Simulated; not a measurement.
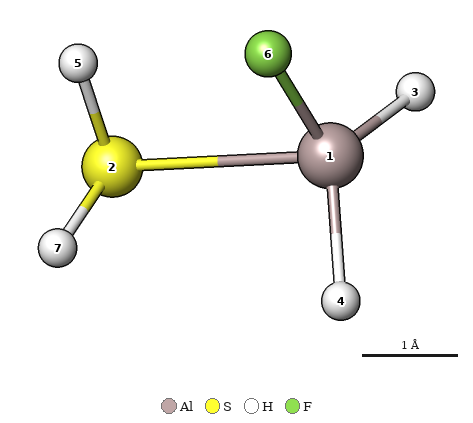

The input geometry (ball-and-stick view, seen at a tilt; atoms are numbered from 1 in the order of the input). Sticks mark near contacts. Bond lengths as drawn: Al–F 1.70 Å, Al–H 1.60 Å, Al–S 2.62 Å and H–S 1.36 to 1.37 Å.

# Molecular dynamics of AlH4SF (part 1 of 4)

- system: AlH4SF
- method: RKS PBE/def2-SVP

It belongs to a series of runs on one base structure; here: dynamics from the highest image of the converged band. Figures and captions count atoms from 1; the log counts them from 0 in places.

## The input
```yaml
crystal:
  periodic: [false, false, false]
  atoms:
    - { symbol: Al, position_ang: [-0.270378, -1.049923, 0.151669] }
    - { symbol: S, position_ang: [-0.281196, 1.473858, -0.567798] }
    - { symbol: H, position_ang: [-0.973282, -1.690893, -1.133527] }
    - { symbol: H, position_ang: [-0.960556, -0.904493, 1.589226] }
    - { symbol: H, position_ang: [1.040103, 1.300085, -0.864666] }
    - { symbol: F, position_ang: [1.432848, -1.074725, 0.147624] }
    - { symbol: H, position_ang: [0.012561, 1.946091, 0.677373] }
basis:
  gaussian: { orbitals: def2-SVP }
hamiltonian:
  xc: pbe
md:
  timestep: 0.5
  n_steps: 200
  ensemble: nve
  temperature: 300.0
  initial_velocities: maxwell_boltzmann
  seed: 2559
```

Command:
```bash
dft run input.yaml --threads 1 --pin off --max-ram 2048MiB --backend cpu --events-out ev --progress --plain --runs-dir out
```

## What the program printed
```
Engine: dft, aarch64-unknown-linux-gnu
Functional definition: PBE
  parameter kappa = 0.804
  parameter beta = 0.06672455060314922
  exchange = pbe_x(kappa = kappa, mu = beta*pi^2/3)
  correlation = pbe_c(beta = beta)
778 factors; their error is unknown
mean field evaluation 1: about -20194.4934 eV, gradient 3.8e1 eV
mean field evaluation 2: about -20182.2673 eV, gradient 9.6e1 eV
mean field evaluation 4: about -20197.2468 eV, gradient 1.9e0 eV
mean field evaluation 8: about -20197.2529 eV, gradient 2.9e-2 eV
mean field evaluation 16: about -20197.2087 eV, gradient 5.5e-5 eV
mean field -20197.20865046 eV, -742.2337277448 hartree, gradient 5.5e-5 eV, S^2 0.000000; 0 other end points of the search recorded, 0 dependent functions left out
the calculation of the forces begins
reference -20197.20868885 eV, -742.2337291555 hartree; 21, 21 occupied and 49, 49 virtual orbitals, 778 factors
md step     0: t =     0.00 fs  T =   300.0 K  F+E_penalty+E_count = -20197.20865046 eV  E_kin = 0.193890 eV  conserved = -20197.01476047 eV  (24 SCF iters)
these checks for a lower state are left out or cut short: starts, cluster_reference, orbital_swaps, neighbouring_geometries, increment
778 factors; their error is unknown
mean field -20197.20607401 eV, -742.2336330617 hartree, gradient 1.5e-5 eV, S^2 0.000000; 0 other end points of the search recorded, 0 dependent functions left out
the calculation of the forces begins
reference -20197.20611239 eV, -742.2336344722 hartree; 21, 21 occupied and 49, 49 virtual orbitals, 778 factors
md step     1: t =     0.50 fs  T =   296.1 K  F+E_penalty+E_count = -20197.20607401 eV  E_kin = 0.191342 eV  conserved = -20197.01473238 eV  (27 SCF iters)
[... from here on the SCF iterations and repeated set-up lines of each step are left out, up to the last step ...]
md step     2: t =     1.00 fs  T =   284.6 K  F+E_penalty+E_count = -20197.19861973 eV  E_kin = 0.183967 eV  conserved = -20197.01465245 eV  (27 SCF iters)
md step     3: t =     1.50 fs  T =   267.7 K  F+E_penalty+E_count = -20197.18753849 eV  E_kin = 0.173001 eV  conserved = -20197.01453745 eV  (27 SCF iters)
md step     4: t =     2.00 fs  T =   247.9 K  F+E_penalty+E_count = -20197.17462703 eV  E_kin = 0.160213 eV  conserved = -20197.01441422 eV  (27 SCF iters)
md step     5: t =     2.50 fs  T =   228.2 K  F+E_penalty+E_count = -20197.16180551 eV  E_kin = 0.147492 eV  conserved = -20197.01431344 eV  (27 SCF iters)
md step     6: t =     3.00 fs  T =   211.0 K  F+E_penalty+E_count = -20197.15064622 eV  E_kin = 0.136388 eV  conserved = -20197.01425848 eV  (27 SCF iters)
md step     7: t =     3.50 fs  T =   197.7 K  F+E_penalty+E_count = -20197.14200903 eV  E_kin = 0.127750 eV  conserved = -20197.01425867 eV  (27 SCF iters)
md step     8: t =     4.00 fs  T =   188.1 K  F+E_penalty+E_count = -20197.13590160 eV  E_kin = 0.121596 eV  conserved = -20197.01430513 eV  (28 SCF iters)
md step     9: t =     4.50 fs  T =   181.4 K  F+E_penalty+E_count = -20197.13160727 eV  E_kin = 0.117231 eV  conserved = -20197.01437669 eV  (28 SCF iters)
md step    10: t =     5.00 fs  T =   175.7 K  F+E_penalty+E_count = -20197.12800854 eV  E_kin = 0.113561 eV  conserved = -20197.01444774 eV  (28 SCF iters)
md step    11: t =     5.50 fs  T =   169.4 K  F+E_penalty+E_count = -20197.12397911 eV  E_kin = 0.109481 eV  conserved = -20197.01449778 eV  (28 SCF iters)
md step    12: t =     6.00 fs  T =   161.2 K  F+E_penalty+E_count = -20197.11871207 eV  E_kin = 0.104197 eV  conserved = -20197.01451467 eV  (28 SCF iters)
md step    13: t =     6.50 fs  T =   150.7 K  F+E_penalty+E_count = -20197.11191308 eV  E_kin = 0.097416 eV  conserved = -20197.01449693 eV  (28 SCF iters)
md step    14: t =     7.00 fs  T =   138.3 K  F+E_penalty+E_count = -20197.10383815 eV  E_kin = 0.089388 eV  conserved = -20197.01445013 eV  (28 SCF iters)
md step    15: t =     7.50 fs  T =   125.1 K  F+E_penalty+E_count = -20197.09520906 eV  E_kin = 0.080824 eV  conserved = -20197.01438504 eV  (28 SCF iters)
md step    16: t =     8.00 fs  T =   112.5 K  F+E_penalty+E_count = -20197.08704448 eV  E_kin = 0.072730 eV  conserved = -20197.01431497 eV  (28 SCF iters)
md step    17: t =     8.50 fs  T =   102.4 K  F+E_penalty+E_count = -20197.08044749 eV  E_kin = 0.066194 eV  conserved = -20197.01425382 eV  (25 SCF iters)
md step    18: t =     9.00 fs  T =    96.2 K  F+E_penalty+E_count = -20197.07638232 eV  E_kin = 0.062168 eV  conserved = -20197.01421421 eV  (28 SCF iters)
md step    19: t =     9.50 fs  T =    94.8 K  F+E_penalty+E_count = -20197.07547203 eV  E_kin = 0.061266 eV  conserved = -20197.01420555 eV  (21 SCF iters)
md step    20: t =    10.00 fs  T =    98.4 K  F+E_penalty+E_count = -20197.07784988 eV  E_kin = 0.063618 eV  conserved = -20197.01423202 eV  (28 SCF iters)
md step    21: t =    10.50 fs  T =   106.5 K  F+E_penalty+E_count = -20197.08309543 eV  E_kin = 0.068804 eV  conserved = -20197.01429122 eV  (28 SCF iters)
md step    22: t =    11.00 fs  T =   117.4 K  F+E_penalty+E_count = -20197.09027662 eV  E_kin = 0.075903 eV  conserved = -20197.01437383 eV  (28 SCF iters)
md step    23: t =    11.50 fs  T =   129.4 K  F+E_penalty+E_count = -20197.09810070 eV  E_kin = 0.083636 eV  conserved = -20197.01446481 eV  (27 SCF iters)
md step    24: t =    12.00 fs  T =   140.2 K  F+E_penalty+E_count = -20197.10515484 eV  E_kin = 0.090609 eV  conserved = -20197.01454586 eV  (28 SCF iters)
md step    25: t =    12.50 fs  T =   147.9 K  F+E_penalty+E_count = -20197.11019606 eV  E_kin = 0.095597 eV  conserved = -20197.01459883 eV  (28 SCF iters)
md step    26: t =    13.00 fs  T =   151.4 K  F+E_penalty+E_count = -20197.11243419 eV  E_kin = 0.097824 eV  conserved = -20197.01461008 eV  (28 SCF iters)
md step    27: t =    13.50 fs  T =   150.3 K  F+E_penalty+E_count = -20197.11173976 eV  E_kin = 0.097165 eV  conserved = -20197.01457487 eV  (28 SCF iters)
md step    28: t =    14.00 fs  T =   145.8 K  F+E_penalty+E_count = -20197.10870929 eV  E_kin = 0.094208 eV  conserved = -20197.01450085 eV  (28 SCF iters)
md step    29: t =    14.50 fs  T =   139.5 K  F+E_penalty+E_count = -20197.10453807 eV  E_kin = 0.090130 eV  conserved = -20197.01440766 eV  (28 SCF iters)
md step    30: t =    15.00 fs  T =   133.7 K  F+E_penalty+E_count = -20197.10070355 eV  E_kin = 0.086380 eV  conserved = -20197.01432372 eV  (28 SCF iters)
md step    31: t =    15.50 fs  T =   130.4 K  F+E_penalty+E_count = -20197.09852723 eV  E_kin = 0.084251 eV  conserved = -20197.01427599 eV  (27 SCF iters)
md step    32: t =    16.00 fs  T =   130.7 K  F+E_penalty+E_count = -20197.09875785 eV  E_kin = 0.084477 eV  conserved = -20197.01428042 eV  (28 SCF iters)
md step    33: t =    16.50 fs  T =   134.6 K  F+E_penalty+E_count = -20197.10132730 eV  E_kin = 0.086992 eV  conserved = -20197.01433530 eV  (28 SCF iters)
md step    34: t =    17.00 fs  T =   140.7 K  F+E_penalty+E_count = -20197.10537682 eV  E_kin = 0.090955 eV  conserved = -20197.01442215 eV  (28 SCF iters)
md step    35: t =    17.50 fs  T =   147.0 K  F+E_penalty+E_count = -20197.10954028 eV  E_kin = 0.095027 eV  conserved = -20197.01451364 eV  (28 SCF iters)
md step    36: t =    18.00 fs  T =   151.3 K  F+E_penalty+E_count = -20197.11236868 eV  E_kin = 0.097786 eV  conserved = -20197.01458258 eV  (25 SCF iters)
md step    37: t =    18.50 fs  T =   151.8 K  F+E_penalty+E_count = -20197.11274841 eV  E_kin = 0.098137 eV  conserved = -20197.01461168 eV  (28 SCF iters)
md step    38: t =    19.00 fs  T =   147.9 K  F+E_penalty+E_count = -20197.11018601 eV  E_kin = 0.095591 eV  conserved = -20197.01459467 eV  (28 SCF iters)
md step    39: t =    19.50 fs  T =   139.8 K  F+E_penalty+E_count = -20197.10491474 eV  E_kin = 0.090379 eV  conserved = -20197.01453621 eV  (27 SCF iters)
md step    40: t =    20.00 fs  T =   129.0 K  F+E_penalty+E_count = -20197.09782970 eV  E_kin = 0.083381 eV  conserved = -20197.01444869 eV  (28 SCF iters)
md step    41: t =    20.50 fs  T =   117.5 K  F+E_penalty+E_count = -20197.09029601 eV  E_kin = 0.075947 eV  conserved = -20197.01434905 eV  (28 SCF iters)
md step    42: t =    21.00 fs  T =   107.7 K  F+E_penalty+E_count = -20197.08388048 eV  E_kin = 0.069624 eV  conserved = -20197.01425624 eV  (28 SCF iters)
md step    43: t =    21.50 fs  T =   101.9 K  F+E_penalty+E_count = -20197.08005158 eV  E_kin = 0.065864 eV  conserved = -20197.01418742 eV  (28 SCF iters)
md step    44: t =    22.00 fs  T =   101.7 K  F+E_penalty+E_count = -20197.07989708 eV  E_kin = 0.065740 eV  conserved = -20197.01415709 eV  (21 SCF iters)
md step    45: t =    22.50 fs  T =   107.9 K  F+E_penalty+E_count = -20197.08389841 eV  E_kin = 0.069726 eV  conserved = -20197.01417239 eV  (21 SCF iters)
md step    46: t =    23.00 fs  T =   120.0 K  F+E_penalty+E_count = -20197.09181344 eV  E_kin = 0.077581 eV  conserved = -20197.01423247 eV  (28 SCF iters)
md step    47: t =    23.50 fs  T =   136.7 K  F+E_penalty+E_count = -20197.10269397 eV  E_kin = 0.088367 eV  conserved = -20197.01432697 eV  (28 SCF iters)
md step    48: t =    24.00 fs  T =   155.7 K  F+E_penalty+E_count = -20197.11504945 eV  E_kin = 0.100611 eV  conserved = -20197.01443845 eV  (28 SCF iters)
md step    49: t =    24.50 fs  T =   174.2 K  F+E_penalty+E_count = -20197.12712927 eV  E_kin = 0.112585 eV  conserved = -20197.01454447 eV  (28 SCF iters)
md step    50: t =    25.00 fs  T =   189.8 K  F+E_penalty+E_count = -20197.13727579 eV  E_kin = 0.122653 eV  conserved = -20197.01462275 eV  (27 SCF iters)
md step    51: t =    25.50 fs  T =   200.6 K  F+E_penalty+E_count = -20197.14427389 eV  E_kin = 0.129618 eV  conserved = -20197.01465605 eV  (27 SCF iters)
md step    52: t =    26.00 fs  T =   205.8 K  F+E_penalty+E_count = -20197.14761858 eV  E_kin = 0.132982 eV  conserved = -20197.01463684 eV  (27 SCF iters)
md step    53: t =    26.50 fs  T =   205.9 K  F+E_penalty+E_count = -20197.14762607 eV  E_kin = 0.133055 eV  conserved = -20197.01457114 eV  (28 SCF iters)
md step    54: t =    27.00 fs  T =   202.5 K  F+E_penalty+E_count = -20197.14533544 eV  E_kin = 0.130857 eV  conserved = -20197.01447809 eV  (28 SCF iters)
md step    55: t =    27.50 fs  T =   197.8 K  F+E_penalty+E_count = -20197.14220291 eV  E_kin = 0.127816 eV  conserved = -20197.01438656 eV  (25 SCF iters)
md step    56: t =    28.00 fs  T =   193.9 K  F+E_penalty+E_count = -20197.13965640 eV  E_kin = 0.125331 eV  conserved = -20197.01432544 eV  (28 SCF iters)
md step    57: t =    28.50 fs  T =   192.4 K  F+E_penalty+E_count = -20197.13865108 eV  E_kin = 0.124338 eV  conserved = -20197.01431343 eV  (27 SCF iters)
md step    58: t =    29.00 fs  T =   193.5 K  F+E_penalty+E_count = -20197.13938220 eV  E_kin = 0.125030 eV  conserved = -20197.01435204 eV  (27 SCF iters)
md step    59: t =    29.50 fs  T =   196.2 K  F+E_penalty+E_count = -20197.14125965 eV  E_kin = 0.126834 eV  conserved = -20197.01442581 eV  (28 SCF iters)
md step    60: t =    30.00 fs  T =   199.0 K  F+E_penalty+E_count = -20197.14314114 eV  E_kin = 0.128632 eV  conserved = -20197.01450932 eV  (28 SCF iters)
md step    61: t =    30.50 fs  T =   199.8 K  F+E_penalty+E_count = -20197.14371979 eV  E_kin = 0.129142 eV  conserved = -20197.01457755 eV  (28 SCF iters)
md step    62: t =    31.00 fs  T =   197.0 K  F+E_penalty+E_count = -20197.14191602 eV  E_kin = 0.127303 eV  conserved = -20197.01461279 eV  (28 SCF iters)
md step    63: t =    31.50 fs  T =   189.6 K  F+E_penalty+E_count = -20197.13715766 eV  E_kin = 0.122549 eV  conserved = -20197.01460829 eV  (28 SCF iters)
md step    64: t =    32.00 fs  T =   177.8 K  F+E_penalty+E_count = -20197.12949458 eV  E_kin = 0.114928 eV  conserved = -20197.01456707 eV  (28 SCF iters)
md step    65: t =    32.50 fs  T =   162.6 K  F+E_penalty+E_count = -20197.11955973 eV  E_kin = 0.105061 eV  conserved = -20197.01449885 eV  (28 SCF iters)
md step    66: t =    33.00 fs  T =   145.4 K  F+E_penalty+E_count = -20197.10842073 eV  E_kin = 0.094004 eV  conserved = -20197.01441690 eV  (28 SCF iters)
md step    67: t =    33.50 fs  T =   128.5 K  F+E_penalty+E_count = -20197.09737062 eV  E_kin = 0.083035 eV  conserved = -20197.01433562 eV  (28 SCF iters)
md step    68: t =    34.00 fs  T =   113.6 K  F+E_penalty+E_count = -20197.08769735 eV  E_kin = 0.073429 eV  conserved = -20197.01426863 eV  (28 SCF iters)
md step    69: t =    34.50 fs  T =   102.5 K  F+E_penalty+E_count = -20197.08046422 eV  E_kin = 0.066237 eV  conserved = -20197.01422716 eV  (27 SCF iters)
md step    70: t =    35.00 fs  T =    96.1 K  F+E_penalty+E_count = -20197.07632981 eV  E_kin = 0.062112 eV  conserved = -20197.01421810 eV  (26 SCF iters)
md step    71: t =    35.50 fs  T =    94.7 K  F+E_penalty+E_count = -20197.07543697 eV  E_kin = 0.061194 eV  conserved = -20197.01424276 eV  (28 SCF iters)
md step    72: t =    36.00 fs  T =    97.6 K  F+E_penalty+E_count = -20197.07739380 eV  E_kin = 0.063098 eV  conserved = -20197.01429596 eV  (28 SCF iters)
md step    73: t =    36.50 fs  T =   103.7 K  F+E_penalty+E_count = -20197.08135814 eV  E_kin = 0.066992 eV  conserved = -20197.01436649 eV  (28 SCF iters)
md step    74: t =    37.00 fs  T =   111.1 K  F+E_penalty+E_count = -20197.08621729 eV  E_kin = 0.071778 eV  conserved = -20197.01443901 eV  (25 SCF iters)
md step    75: t =    37.50 fs  T =   118.1 K  F+E_penalty+E_count = -20197.09083390 eV  E_kin = 0.076337 eV  conserved = -20197.01449661 eV  (28 SCF iters)
md step    76: t =    38.00 fs  T =   123.5 K  F+E_penalty+E_count = -20197.09431391 eV  E_kin = 0.079790 eV  conserved = -20197.01452427 eV  (28 SCF iters)
md step    77: t =    38.50 fs  T =   126.5 K  F+E_penalty+E_count = -20197.09624012 eV  E_kin = 0.081727 eV  conserved = -20197.01451291 eV  (28 SCF iters)
md step    78: t =    39.00 fs  T =   127.4 K  F+E_penalty+E_count = -20197.09681003 eV  E_kin = 0.082347 eV  conserved = -20197.01446287 eV  (28 SCF iters)
md step    79: t =    39.50 fs  T =   127.6 K  F+E_penalty+E_count = -20197.09682353 eV  E_kin = 0.082437 eV  conserved = -20197.01438611 eV  (28 SCF iters)
md step    80: t =    40.00 fs  T =   128.7 K  F+E_penalty+E_count = -20197.09749079 eV  E_kin = 0.083186 eV  conserved = -20197.01430445 eV  (27 SCF iters)
md step    81: t =    40.50 fs  T =   132.8 K  F+E_penalty+E_count = -20197.10008494 eV  E_kin = 0.085840 eV  conserved = -20197.01424505 eV  (27 SCF iters)
md step    82: t =    41.00 fs  T =   141.3 K  F+E_penalty+E_count = -20197.10552438 eV  E_kin = 0.091294 eV  conserved = -20197.01423063 eV  (27 SCF iters)
md step    83: t =    41.50 fs  T =   154.3 K  F+E_penalty+E_count = -20197.11402447 eV  E_kin = 0.099754 eV  conserved = -20197.01427088 eV  (28 SCF iters)
md step    84: t =    42.00 fs  T =   171.1 K  F+E_penalty+E_count = -20197.12494931 eV  E_kin = 0.110591 eV  conserved = -20197.01435836 eV  (28 SCF iters)
md step    85: t =    42.50 fs  T =   189.5 K  F+E_penalty+E_count = -20197.13692548 eV  E_kin = 0.122454 eV  conserved = -20197.01447141 eV  (28 SCF iters)
md step    86: t =    43.00 fs  T =   206.7 K  F+E_penalty+E_count = -20197.14817518 eV  E_kin = 0.133593 eV  conserved = -20197.01458176 eV  (28 SCF iters)
md step    87: t =    43.50 fs  T =   220.2 K  F+E_penalty+E_count = -20197.15694902 eV  E_kin = 0.142284 eV  conserved = -20197.01466485 eV  (28 SCF iters)
md step    88: t =    44.00 fs  T =   227.8 K  F+E_penalty+E_count = -20197.16191538 eV  E_kin = 0.147211 eV  conserved = -20197.01470481 eV  (28 SCF iters)
md step    89: t =    44.50 fs  T =   228.6 K  F+E_penalty+E_count = -20197.16241338 eV  E_kin = 0.147716 eV  conserved = -20197.01469699 eV  (27 SCF iters)
md step    90: t =    45.00 fs  T =   222.6 K  F+E_penalty+E_count = -20197.15853412 eV  E_kin = 0.143888 eV  conserved = -20197.01464623 eV  (28 SCF iters)
md step    91: t =    45.50 fs  T =   211.2 K  F+E_penalty+E_count = -20197.15105082 eV  E_kin = 0.136487 eV  conserved = -20197.01456417 eV  (28 SCF iters)
md step    92: t =    46.00 fs  T =   196.2 K  F+E_penalty+E_count = -20197.14123938 eV  E_kin = 0.126774 eV  conserved = -20197.01446584 eV  (25 SCF iters)
md step    93: t =    46.50 fs  T =   179.9 K  F+E_penalty+E_count = -20197.13063631 eV  E_kin = 0.116268 eV  conserved = -20197.01436865 eV  (28 SCF iters)
md step    94: t =    47.00 fs  T =   164.8 K  F+E_penalty+E_count = -20197.12076856 eV  E_kin = 0.106480 eV  conserved = -20197.01428835 eV  (28 SCF iters)
md step    95: t =    47.50 fs  T =   152.7 K  F+E_penalty+E_count = -20197.11289843 eV  E_kin = 0.098660 eV  conserved = -20197.01423795 eV  (28 SCF iters)
md step    96: t =    48.00 fs  T =   144.8 K  F+E_penalty+E_count = -20197.10781683 eV  E_kin = 0.093592 eV  conserved = -20197.01422499 eV  (27 SCF iters)
md step    97: t =    48.50 fs  T =   141.5 K  F+E_penalty+E_count = -20197.10572324 eV  E_kin = 0.091473 eV  conserved = -20197.01424986 eV  (28 SCF iters)
md step    98: t =    49.00 fs  T =   142.2 K  F+E_penalty+E_count = -20197.10621808 eV  E_kin = 0.091912 eV  conserved = -20197.01430625 eV  (28 SCF iters)
md step    99: t =    49.50 fs  T =   145.5 K  F+E_penalty+E_count = -20197.10840950 eV  E_kin = 0.094029 eV  conserved = -20197.01438097 eV  (28 SCF iters)
md step   100: t =    50.00 fs  T =   149.6 K  F+E_penalty+E_count = -20197.11112090 eV  E_kin = 0.096664 eV  conserved = -20197.01445723 eV  (28 SCF iters)
md step   101: t =    50.50 fs  T =   152.6 K  F+E_penalty+E_count = -20197.11315744 eV  E_kin = 0.098640 eV  conserved = -20197.01451751 eV  (28 SCF iters)
md step   102: t =    51.00 fs  T =   153.2 K  F+E_penalty+E_count = -20197.11358309 eV  E_kin = 0.099036 eV  conserved = -20197.01454695 eV  (28 SCF iters)
md step   103: t =    51.50 fs  T =   150.7 K  F+E_penalty+E_count = -20197.11195312 eV  E_kin = 0.097416 eV  conserved = -20197.01453680 eV  (28 SCF iters)
md step   104: t =    52.00 fs  T =   145.4 K  F+E_penalty+E_count = -20197.10844751 eV  E_kin = 0.093960 eV  conserved = -20197.01448739 eV  (28 SCF iters)
md step   105: t =    52.50 fs  T =   138.4 K  F+E_penalty+E_count = -20197.10385942 eV  E_kin = 0.089450 eV  conserved = -20197.01440977 eV  (28 SCF iters)
md step   106: t =    53.00 fs  T =   131.7 K  F+E_penalty+E_count = -20197.09941644 eV  E_kin = 0.085092 eV  conserved = -20197.01432451 eV  (28 SCF iters)
md step   107: t =    53.50 fs  T =   127.2 K  F+E_penalty+E_count = -20197.09645733 eV  E_kin = 0.082200 eV  conserved = -20197.01425685 eV  (28 SCF iters)
```

The PBE/def2-SVP dynamics run behind this (7 atoms in its input) took 4.7 min of wall time on one thread of Arm Neoverse V2, with a peak memory of 0.12 GiB. The host was shared with other jobs. The program was a development build.
